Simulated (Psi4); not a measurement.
GeH₃SCl: single-point calculation

- system: GeH₃SCl, SMILES [SH][GeH2][Cl]
- method: CCSD/6-31G*, RHF (Psi4 1.11)

The geometry comes from this level: PBE0-D4/def2-TZVP.

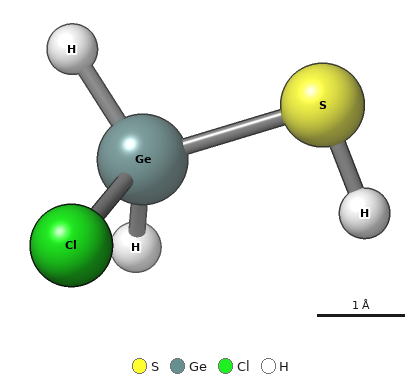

Figure 1. The structure (ball-and-stick view, seen at a tilt). Sticks mark near contacts. Bond lengths as drawn: Cl–Ge 2.16 Å, Ge–H 1.53 Å, Ge–S 2.21 Å and H–S 1.34 Å.

**Input file (job.py)**
```python
import psi4

psi4.set_memory('1600 MB')
psi4.set_num_threads(1)
psi4.set_output_file('output.dat', False)

m = psi4.geometry("""
S     -1.173700    -1.328000    -0.086900
Ge     0.432700     0.138800     0.275500
Cl    -0.360100     2.143100     0.341600
H     -1.332800    -0.975800    -1.373400
H      1.461900     0.131100    -0.858600
H      1.014100    -0.173200     1.655700
units angstrom
symmetry c1
""")

psi4.set_options(dict(basis='6-31G*', scf_type='pk', num_frozen_docc=19, diis=False, scf_initial_accelerator='none', maxiter=80))

e = psi4.energy('ccsd', molecule=m)
print('E =', round(e, 9))
for k, v in sorted(psi4.core.scalar_variables().items()):
    print(f'{k:45s} {v:18.10f}')
```

Launch command:
```bash
python job.py
```

**The program's output**
```
Psi4 1.11 release

   => Loading Basis Set <=

    Name: 6-31G*
    Role: ORBITAL
    Keyword: BASIS

         ---------------------------------------------------------
                                   SCF
                              RHF Reference
                        1 Threads,   1525 MiB Core
         ---------------------------------------------------------

  ==> Geometry <==

    Molecular point group: c1
    Full point group: C1

    Geometry (in Angstrom), charge = 0, multiplicity = 1:

       Center              X                  Y                   Z               Mass
    ------------   -----------------  -----------------  -----------------  -----------------
         S           -1.055689112586    -1.617933383101    -0.288111703489    31.972071174400
         GE           0.550710887414    -0.151133383101     0.074288296511    73.921177761000
         CL          -0.242089112586     1.853166616899     0.140388296511    34.968852682000
         H           -1.214789112586    -1.265733383101    -1.574611703489     1.007825032230
         H            1.579910887414    -0.158833383101    -1.059811703489     1.007825032230
         H            1.132110887414    -0.463133383101     1.454488296511     1.007825032230

  Running in c1 symmetry.

  Rotational constants: A =      0.26389  B =      0.07551  C =      0.06079 [cm^-1]
  Rotational constants: A =   7911.13080  B =   2263.59012  C =   1822.29887 [MHz]
  Nuclear repulsion =  345.738260689415938

  Charge       = 0
  Multiplicity = 1
  Electrons    = 68
  Nalpha       = 34
  Nbeta        = 34

  ==> Algorithm <==

  SCF Algorithm Type is PK.
  DIIS disabled.
  MOM disabled.
  Fractional occupation disabled.
  Guess Type is SAD.
  Energy threshold   = 1.00e-08
  Density threshold  = 1.00e-08
  Integral threshold = 1.00e-12

  ==> Primary Basis <==

  Basis Set: 6-31G*
    Blend: 6-31G*
    Number of shells: 34
    Number of basis functions: 79
    Number of Cartesian functions: 79
    Spherical Harmonics?: false
    Max angular momentum: 2

  ==> Integral Setup <==

  Using in-core PK algorithm.
   Calculation information:
      Number of atoms:                   6
      Number of AO shells:              34
      Number of primitives:            109
      Number of atomic orbitals:        79
      Number of basis functions:        79

      Integral cutoff                 1.00e-12
      Number of threads:                 1

  Performing in-core PK
  Using 9988760 doubles for integral storage.
  We computed 154405 shell quartets total.
  Whereas there are 177310 unique shell quartets.

  ==> DiskJK: Disk-Based J/K Matrices <==

    J tasked:                  Yes
    K tasked:                  Yes
    wK tasked:                  No
    Memory [MiB]:             1144
    Schwarz Cutoff:          1E-12

  Minimum eigenvalue in the overlap matrix is 6.0996659776E-04.
  Reciprocal condition number of the overlap matrix is 9.7766868575E-05.
    Using symmetric orthogonalization.

  ==> Pre-Iterations <==

  SCF Guess: Superposition of Atomic Densities via on-the-fly atomic UHF (no occupation information).

   -------------------------
    Irrep   Nso     Nmo
   -------------------------
     A         79      79
   -------------------------
    Total      79      79
   -------------------------

  ==> Iterations <==

                        Total Energy        Delta E     RMS |[F,P]|

   @RHF iter SAD: -2929.77252020020069   -2.92977e+03   0.00000e+00
   @RHF iter   1: -2932.76677619546490   -2.99426e+00   3.10747e-02
   @RHF iter   2: -2933.29324237381434   -5.26466e-01   2.56134e-02
   @RHF iter   3: -2933.63240125345374   -3.39159e-01   1.63956e-02
   @RHF iter   4: -2933.76073417705402   -1.28333e-01   1.16086e-02
   @RHF iter   5: -2933.82876471017016   -6.80305e-02   7.54245e-03
   @RHF iter   6: -2933.85650211907023   -2.77374e-02   5.13785e-03
   @RHF iter   7: -2933.86965975792509   -1.31576e-02   3.37558e-03
   @RHF iter   8: -2933.87524784593506   -5.58809e-03   2.26619e-03
   @RHF iter   9: -2933.87779042857710   -2.54258e-03   1.49790e-03
   @RHF iter  10: -2933.87889324545904   -1.10282e-03   9.99764e-04
   @RHF iter  11: -2933.87938659873362   -4.93353e-04   6.62771e-04
   @RHF iter  12: -2933.87960272794317   -2.16129e-04   4.41285e-04
   @RHF iter  13: -2933.87969872130498   -9.59934e-05   2.92941e-04
   @RHF iter  14: -2933.87974096538255   -4.22441e-05   1.94843e-04
   @RHF iter  15: -2933.87975966946442   -1.87041e-05   1.29425e-04
   @RHF iter  16: -2933.87976791733718   -8.24787e-06   8.60446e-05
   @RHF iter  17: -2933.87977156419174   -3.64685e-06   5.71715e-05
   @RHF iter  18: -2933.87977317377863   -1.60959e-06   3.80015e-05
   @RHF iter  19: -2933.87977388503623   -7.11258e-07   2.52528e-05
   @RHF iter  20: -2933.87977419909021   -3.14054e-07   1.67839e-05
   @RHF iter  21: -2933.87977433783817   -1.38748e-07   1.11539e-05
   @RHF iter  22: -2933.87977439909719   -6.12590e-08   7.41301e-06
   @RHF iter  23: -2933.87977442616375   -2.70666e-08   4.92652e-06
   @RHF iter  24: -2933.87977443811951   -1.19558e-08   3.27416e-06
   @RHF iter  25: -2933.87977444340095   -5.28144e-09   2.17595e-06
   @RHF iter  26: -2933.87977444573289   -2.33194e-09   1.44612e-06
   @RHF iter  27: -2933.87977444675835   -1.02546e-09   9.61076e-07
   @RHF iter  28: -2933.87977444720673   -4.48381e-10   6.38723e-07
   @RHF iter  29: -2933.87977444741227   -2.05546e-10   4.24488e-07
   @RHF iter  30: -2933.87977444750550   -9.32232e-11   2.82111e-07
   @RHF iter  31: -2933.87977444754370   -3.81988e-11   1.87488e-07
   @RHF iter  32: -2933.87977444755779   -1.40972e-11   1.24603e-07
   @RHF iter  33: -2933.87977444757098   -1.31877e-11   8.28096e-08
   @RHF iter  34: -2933.87977444757007    9.09495e-13   5.50344e-08
   @RHF iter  35: -2933.87977444756871    1.36424e-12   3.65753e-08
   @RHF iter  36: -2933.87977444757007   -1.36424e-12   2.43076e-08
   @RHF iter  37: -2933.87977444757234   -2.27374e-12   1.61546e-08
   @RHF iter  38: -2933.87977444757234    0.00000e+00   1.07362e-08
   @RHF iter  39: -2933.87977444757507   -2.72848e-12   7.13516e-09
  Energy and wave function converged.

  ==> Post-Iterations <==

    Orbital Energies [Eh]
    ---------------------

    Doubly Occupied:

       1A   -405.318767     2A   -104.813312     3A    -91.957408
       4A    -52.245598     5A    -46.337875     6A    -46.337412
       7A    -46.336796     8A    -10.548361     9A     -8.971141
      10A     -8.017235    11A     -8.014655    12A     -8.014600
      13A     -7.271966    14A     -6.653844    15A     -6.652572
      16A     -6.650356    17A     -5.247869    18A     -5.246342
      19A     -5.244898    20A     -1.701866    21A     -1.700192
      22A     -1.697784    23A     -1.694905    24A     -1.694396
      25A     -1.087516    26A     -0.984174    27A     -0.730437
      28A     -0.574830    29A     -0.525134    30A     -0.519694
      31A     -0.487730    32A     -0.449168    33A     -0.437004
      34A     -0.392290

    Virtual:

      35A      0.105531    36A      0.113026    37A      0.139320
      38A      0.193369    39A      0.204880    40A      0.217115
      41A      0.288060    42A      0.314140    43A      0.333374
      44A      0.462365    45A      0.521326    46A      0.541457
      47A      0.548296    48A      0.564567    49A      0.582846
      50A      0.643437    51A      0.667277    52A      0.704319
      53A      0.746470    54A      0.778986    55A      0.827157
      56A      0.878819    57A      0.986259    58A      1.021173
      59A      1.092058    60A      1.100637    61A      1.151074
      62A      1.152647    63A      1.169456    64A      1.231988
      65A      1.271340    66A      1.370935    67A      1.393004
      68A      1.422795    69A      1.491140    70A      1.569597
      71A      3.766663    72A      3.780735    73A      3.859886
      74A      3.896230    75A      3.906489    76A      4.200952
      77A      4.313343    78A      4.717610    79A     88.554378

    Final Occupation by Irrep:
              A
    DOCC [    34 ]
    NA   [    34 ]
    NB   [    34 ]

  @RHF Final Energy: -2933.87977444757507

   => Energetics <=

    Nuclear Repulsion Energy =            345.7382606894159380
    One-Electron Energy =               -4770.1198154300946044
    Two-Electron Energy =                1490.5017802931035931
    Total Energy =                      -2933.8797744475750733

Computation Completed

Properties will be evaluated at   0.000000,   0.000000,   0.000000 [a0]

Properties computed using the SCF density matrix

 Multipole Moments:

 ------------------------------------------------------------------------------------
     Multipole            Electronic (a.u.)      Nuclear  (a.u.)        Total (a.u.)
 ------------------------------------------------------------------------------------

 L = 1.  Multiply by 2.5417464519 to convert [e a0] to [Debye]
 Dipole X            :          4.1826760           -3.5650811            0.6175949
 Dipole Y            :          1.6386079           -2.0920592           -0.4534513
 Dipole Z            :          1.6135172           -1.9386622           -0.3251449
 Magnitude           :                                                    0.8323225

 ------------------------------------------------------------------------------------

	total time  =          2 seconds =       0.03 minutes
 MINTS: Wrapper to libmints.

   Calculation information:
      Number of threads:                 1
      Number of atoms:                   6
      Number of AO shells:              34
      Number of SO shells:              34
      Number of primitives:            109
      Number of atomic orbitals:        79
      Number of basis functions:        79

      Number of irreps:                  1
      Integral cutoff                 1.00e-12
      Number of functions per irrep: [  79 ]

 OEINTS: Overlap, kinetic, potential, dipole, and quadrupole integrals
         stored in file 35.

      Computing two-electron integrals...done
      Computed 4189819 non-zero two-electron integrals.
        Stored in file 33.

	Wfn Parameters:
	--------------------
	Wavefunction         = CCSD
	Number of irreps     = 1
	Number of MOs        = 79
	Number of active MOs = 60
	AO-Basis             = NONE
	Semicanonical        = false
	Reference            = RHF
	Print Level          = 1

	IRREP	# MOs	# FZDC	# DOCC	# SOCC	# VIRT	# FZVR
	-----	-----	------	------	------	------	------
	 A	   79	    19	    15	    0	    45	    0
	Transforming integrals...
	IWL integrals will be deleted.
	(OO|OO)...
	Presorting SO-basis two-electron integrals.
	Sorting File: SO Ints (nn|nn) nbuckets = 1
	Constructing frozen core operators
	Starting first half-transformation.
	Sorting half-transformed integrals.
	First half integral transformation complete.
	Starting second half-transformation.
	Two-electron integral transformation complete.
	(OO|OV)...
	Starting second half-transformation.
	Two-electron integral transformation complete.
	(OO|VV)...
	Starting second half-transformation.
	Two-electron integral transformation complete.
	(OV|OO)...
	Starting first half-transformation.
	Sorting half-transformed integrals.
	First half integral transformation complete.
	Starting second half-transformation.
	Two-electron integral transformation complete.
	(OV|OV)...
	Starting second half-transformation.
	Two-electron integral transformation complete.
	(OV|VV)...
	Starting second half-transformation.
	Two-electron integral transformation complete.
	(VV|OO)...
	Starting first half-transformation.
	Sorting half-transformed integrals.
	First half integral transformation complete.
	Starting second half-transformation.
	Two-electron integral transformation complete.
	(VV|OV)...
	Starting second half-transformation.
	Two-electron integral transformation complete.
	(VV|VV)...
	Starting second half-transformation.
	Two-electron integral transformation complete.
	Frozen core energy     =  -3087.03185630443841

	Size of irrep 0 of <ab|cd> integrals:      4.101 (MW) /     32.805 (MB)
	Total:                                     4.101 (MW) /     32.805 (MB)

	Size of irrep 0 of <ia|bc> integrals:      1.367 (MW) /     10.935 (MB)
	Total:                                     1.367 (MW) /     10.935 (MB)

	Size of irrep 0 of tijab amplitudes:       0.456 (MW) /      3.645 (MB)
	Total:                                     0.456 (MW) /      3.645 (MB)

	Nuclear Rep. energy          =    345.73826068941594
	SCF energy                   =  -2933.87977444757507
	One-electron energy          =   -355.81811532634242
	Two-electron energy          =    163.23193649377797
	Reference energy             =  -2933.87977444758690

	total time  =          2 seconds =       0.03 minutes
            **************************
            *                        *
            *        CCENERGY        *
            *                        *
            **************************

    Nuclear Rep. energy (wfn)     =  345.738260689415938
    SCF energy          (wfn)     = -2933.879774447575073
    Reference energy    (file100) = -2933.879774447586897

    Input parameters:
    -----------------
    Wave function   =     CCSD
    Reference wfn   =     RHF
    Brueckner       =     No
    Memory (Mbytes) =     1600.0
    Maxiter         =     80
    R_Convergence   =     1.0e-07
    E_Convergence   =     1.0e-06
    Restart         =     Yes
    DIIS            =     No
    AO Basis        =     NONE
    ABCD            =     NEW
    Cache Level     =     2
    Cache Type      =     LOW
    Print Level     =     1
    Num. of threads =     1
    # Amps to Print =     10
    Print MP2 Amps? =     No
    Analyze T2 Amps =     No
    Print Pair Ener =     No
    Local CC        =     No
    SCS-MP2         =     False
    SCSN-MP2        =     False
    SCS-CCSD        =     False

MP2 correlation energy -0.4987794952885632
                Solving CC Amplitude Equations
                ------------------------------
  Iter             Energy              RMS        T1Diag      D1Diag    New D1Diag    D2Diag
  ----     ---------------------    ---------   ----------  ----------  ----------   --------
     0        -0.498779495288563    0.000e+00    0.000000    0.000000    0.000000    0.122761
     1        -0.508325412789876    7.062e-02    0.007486    0.018346    0.018346    0.135100
     2        -0.522595064349746    2.314e-02    0.008330    0.021281    0.021281    0.140995
     3        -0.523760534450521    9.441e-03    0.009313    0.024271    0.024271    0.142903
     4        -0.525081592966091    3.994e-03    0.009608    0.025379    0.025379    0.143822
     5        -0.525318069056322    1.868e-03    0.009801    0.026084    0.026084    0.144193
     6        -0.525494429392670    8.903e-04    0.009882    0.026422    0.026422    0.144369
     7        -0.525544092224662    4.533e-04    0.009928    0.026617    0.026617    0.144447
     8        -0.525573146061148    2.363e-04    0.009950    0.026720    0.026720    0.144484
     9        -0.525583811336926    1.286e-04    0.009962    0.026779    0.026779    0.144502
    10        -0.525589402931911    7.143e-05    0.009968    0.026812    0.026812    0.144510
    11        -0.525591799124028    4.072e-05    0.009972    0.026831    0.026831    0.144514
    12        -0.525593015312271    2.356e-05    0.009974    0.026842    0.026842    0.144517
    13        -0.525593587880295    1.384e-05    0.009975    0.026849    0.026849    0.144518
    14        -0.525593880403004    8.211e-06    0.009975    0.026852    0.026852    0.144518
    15        -0.525594026940856    4.919e-06    0.009976    0.026855    0.026855    0.144519
    16        -0.525594103546444    2.968e-06    0.009976    0.026856    0.026856    0.144519
    17        -0.525594143676037    1.803e-06    0.009976    0.026857    0.026857    0.144519
    18        -0.525594165232127    1.102e-06    0.009976    0.026857    0.026857    0.144519
    19        -0.525594176914891    6.767e-07    0.009976    0.026857    0.026857    0.144519
    20        -0.525594183352699    4.176e-07    0.009976    0.026858    0.026858    0.144519
    21        -0.525594186935379    2.588e-07    0.009976    0.026858    0.026858    0.144519
    22        -0.525594188953106    1.610e-07    0.009976    0.026858    0.026858    0.144519
    23        -0.525594190099568    1.006e-07    0.009976    0.026858    0.026858    0.144519
    24        -0.525594190756880    6.301e-08    0.009976    0.026858    0.026858    0.144519

    Iterations converged.

    Largest TIA Amplitudes:
             11   1         0.0157013110
              7   4         0.0133692983
             10   0        -0.0117870451
             14   0         0.0116021198
              8   3        -0.0106822174
              9   0         0.0098654162
              7   0         0.0096543545
              9   3         0.0089352310
             14   1        -0.0083589946
              8   2        -0.0077107446

    Largest TIjAb Amplitudes:
      8   8   2   2        -0.0302102998
     14  14  23  23        -0.0258609720
     12  12  27  27        -0.0224830362
     12  12  16  16        -0.0205155034
     12  12  26  26        -0.0202468105
     10  10   0   0        -0.0189004533
      9   9   4   4        -0.0188639667
      8   8   4   4        -0.0187048012
     14  14  12  12        -0.0186879587
     12  12  29  29        -0.0181759332

    SCF energy       (wfn)                    = -2933.879774447575073
    Reference energy (file100)                = -2933.879774447586897

    Opposite-spin MP2 correlation energy      =   -0.356232300420320
    Same-spin MP2 correlation energy          =   -0.142547194868244
    Singles MP2 correlation energy            =   -0.000000000000000
    MP2 correlation energy                    =   -0.498779495288563
      * MP2 total energy                      = -2934.378553942875442

    Opposite-spin CCSD correlation energy     =   -0.393375283396729
    Same-spin CCSD correlation energy         =   -0.132218907360147
    Singles CCSD correlation energy           =    0.000000000000000
    CCSD correlation energy                   =   -0.525594190756880
      * CCSD total energy                     = -2934.405368638343589
```

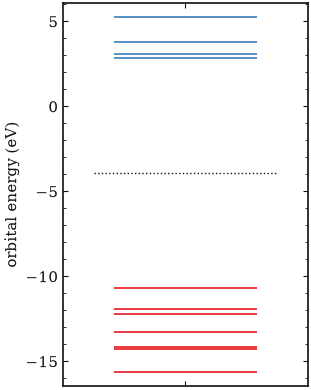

Figure 2. Orbital energies near the frontier (SCF reference); the dotted line parts filled from empty levels, and levels within 0.02 eV of each other stand side by side. Highest filled −10.67 eV, lowest empty 2.87 eV, 13.54 eV apart.

**Summary**

```tsv
quantity	value
outcome	converged
total energy	−2934.405369 hartree
SCF energy	−2933.879774 hartree
MP2 energy	−2934.378554 hartree
CCSD energy	−2934.405369 hartree
correlation energy	−0.525594 hartree
basis functions	79
T1 diagnostic	0.010
HOMO of the SCF reference	−10.67 eV
LUMO of the SCF reference	2.87 eV
hardware	1 thread of Intel Xeon (Sapphire Rapids), 16 GiB of memory available, shared host
wall time	17 s
peak memory	0.36 GiB
```
